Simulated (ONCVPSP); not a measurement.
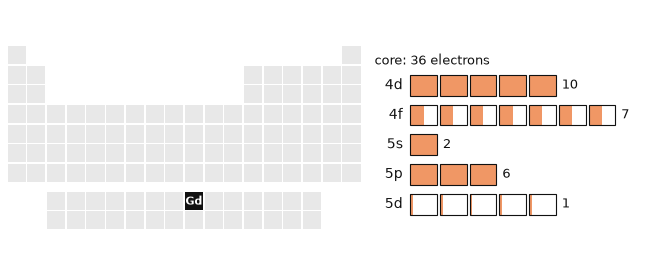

Figure 1. Left, the place of gadolinium in the periodic table; right, the valence shells of the reference configuration: a box for each of the 2l + 1 orbitals, shaded by the share of the shell that is filled, with the electron count at the right. The shells are those of the unaltered input.

**Pseudopotential generation for Gd**

- system: gadolinium (Gd, Z = 64), core [Kr], reference valence 4d10 4f7 5s2 5p6 5d1 (an ion of charge +2), valence charge 28. (This line and the method describe the unaltered input from which the odd one was made.)
- method: ONCV potential, PBE, scalar-relativistic, made with ONCVPSP 4.0.1

## The input
```
# ATOM AND REFERENCE CONFIGURATION
# atsym  z   nc   nv     iexc    psfile
  Gd 64.00    8    5        4      upf
#
#   n    l    f
    1    0    2.00
    2    0    2.00
    2    1    6.00
    3    0    2.00
    3    1    6.00
    3    2   10.00
    4    0    2.00
    4    1    6.00
    4    2   10.00
    4    3    7.00
    5    0    2.00
    5    1    6.00
    5    2    1.00
#
# PSEUDOPOTENTIAL AND OPTIMIZATION
# lmax
    3
#
#   l,   rc,      ep,       ncon, nbas, qcut
    0    2.20    0.00    4    7    6.10
    1    1.70    0.00    4    8    5.50
    2    0.95    0.00    5    9   12.90
    3    1.30    0.00    4    9   14.00
#
# LOCAL POTENTIAL
# lloc, lpopt,  rc(5),   dvloc0
    4    2    0.65    1.00
#
# VANDERBILT-KLEINMAN-BYLANDER PROJECTORs
# l, nproj, debl
    0    2    3.70
    1    2    3.60
    2    2    0.80
    3    2    2.80
#
# MODEL CORE CHARGE
# icmod, fcfact, rcfact
    3    5.25    1.45
#
# LOG DERIVATIVE ANALYSIS
# epsh1, epsh2, depsh
   -7.00    5.00    0.04
#
# OUTPUT GRID
# rlmax, drl
    6.00    0.00
#
# TEST CONFIGURATIONS
# ncnf
    4
# nvcnf
#   n    l    f
    6
    4    2   10.00
    4    3    7.00
    5    0    2.00
    5    1    6.00
    5    2    1.00
    6    0    2.00
#
    6
    4    2   10.00
    4    3    7.00
    5    0    2.00
    5    1    6.00
    5    2    1.00
    6    0    1.00
#
    5
    4    2   10.00
    4    3    7.00
    5    0    2.00
    5    1    6.00
    5    2    0.00
#
    6
    4    2   10.00
    4    3    6.00
    5    0    2.00
    5    1    6.00
    5    2    2.00
    6    0    1.00
#
```

Hardware: 1 CPU thread, shared host.

Run as:
```bash
oncvpsp.x < Gd.dat > Gd.out
```

## The program's output (extracts)
```
ONCVPSP  (Optimized Norm-Conservinng Vanderbilt PSeudopotential)
scalar-relativistic version 4.0.1

ONCVPSP  (Optimized Norm-Conservinng Vanderbilt PSeudopotential)
scalar-relativistic version 4.0.1 03/01/2019

While it is not required under the terms of the GNU GPL, it is
suggested that you cite D. R. Hamann, Phys. Rev. B 88, 085117 (2013)
in any publication utilizing these pseudopotentials.

test_data: must have drl > 0.0
ERROR: test_data found   1 ERROR; stopping
```

## Outcome

- outcome: refused by the program

## Diagnosis

The input is odd on purpose: drl set to zero. The generator stopped with the message “test_data: must have drl > 0.0”.

The ONCVPSP run behind this lasted 0.02 s of wall time on one thread (processor not recorded).
